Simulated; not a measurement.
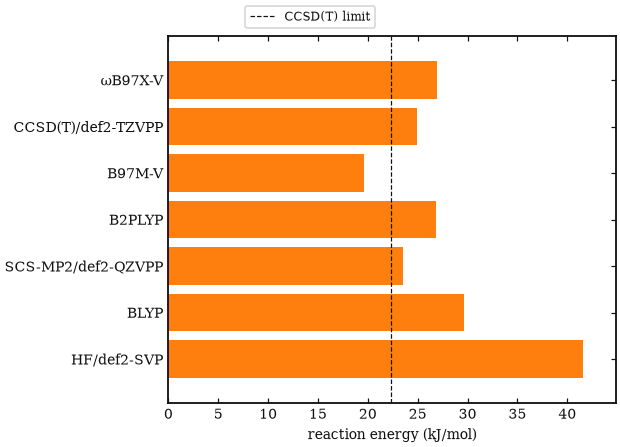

Electronic reaction energy of B₂SiNH₇ (BB(N)[SiH3]) + H₂S (S) → B₂SiH₆S (BB([SiH3])S) + NH₃ (N) (SMILES in brackets) at several levels (functionals in def2-TZVPP unless a basis is named), isolated molecules at PBE0-D4 triple-zeta geometries, minima by their frequencies, no zero-point or thermal terms. The line is frozen-core CCSD(T) at the basis limit (MP2 extrapolated from triple and quadruple zeta, plus CCSD(T) less MP2 in a smaller set). B2PLYP holds a correlation term that converges slowly with the basis, so part of the distance to the limit is basis error. No dispersion term is added to B2PLYP and BLYP. The distance of CCSD(T)/def2-TZVPP, SCS-MP2/def2-QZVPP and HF/def2-SVP to the limit includes basis error.

Question: Which level comes closest to the line (CCSD(T) limit), and which misses most?

Answer: Closest SCS-MP2/def2-QZVPP (23.6 kJ/mol), against 22.4 kJ/mol; farthest HF/def2-SVP (41.6 kJ/mol).

Question: What do zero-point energy and temperature add?

Answer: Zero-point change 4.8 kJ/mol; at 298.15 K and 1 bar the CCSD(T) limit plus thermal terms gives an enthalpy of reaction of 27.7 and a free energy of 28.7 kJ/mol (harmonic PBE0-D4 modes, ideal gas).
